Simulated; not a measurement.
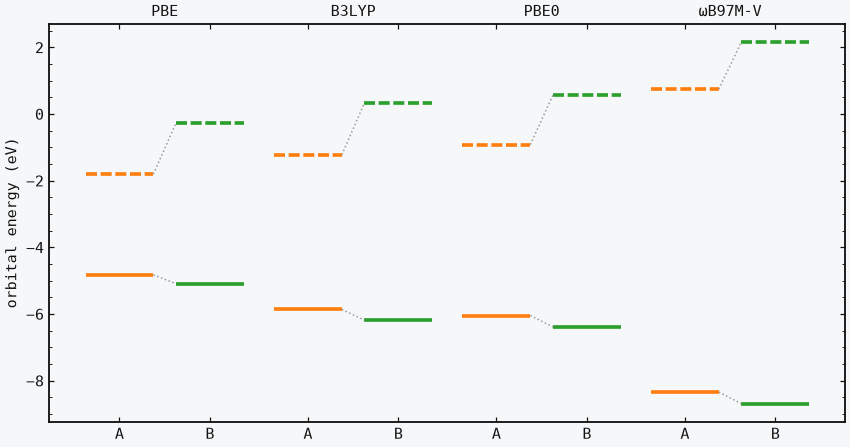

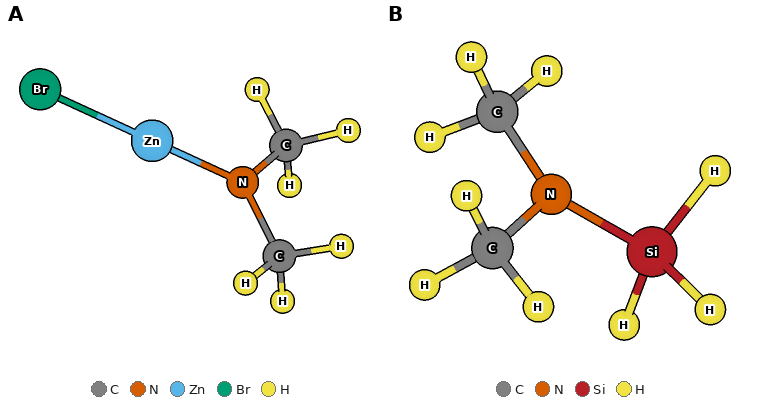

One change: A, C₂H₆BrNZn (SMILES C[N](C)[Zn][Br]), becomes B, C₂H₉NSi (SMILES CN(C)[SiH3]). ZnBr (bound through Zn) on N is replaced by SiH₃. HOMO (solid) and LUMO (dashed) computed in def2-TZVPP at PBE0-D4/def2-TZVP geometries, both minima by their frequencies, gas phase. Empty levels above zero depend strongly on the basis.

Question: What does the change do to HOMO and LUMO?

Answer: PBE: the HOMO falls by 0.26 eV, the LUMO rises by 1.53 eV, and the separation goes from 3.02 to 4.82 eV. B3LYP: the HOMO falls by 0.33 eV, the LUMO rises by 1.56 eV, and the separation goes from 4.64 to 6.52 eV. PBE0: the HOMO falls by 0.34 eV, the LUMO rises by 1.49 eV, and the separation goes from 5.13 to 6.96 eV. ωB97M-V: the HOMO falls by 0.35 eV, the LUMO rises by 1.41 eV, and the separation goes from 9.09 to 10.85 eV.

Question: Do the functionals agree on the effect?

Answer: They agree on the direction for both levels; the HOMO shift lies between −0.35 and −0.26 eV and the LUMO shift between 1.41 and 1.56 eV, while the separations themselves differ by up to 6.1 eV between functionals.

Caveats: one conformer of each flexible molecule.
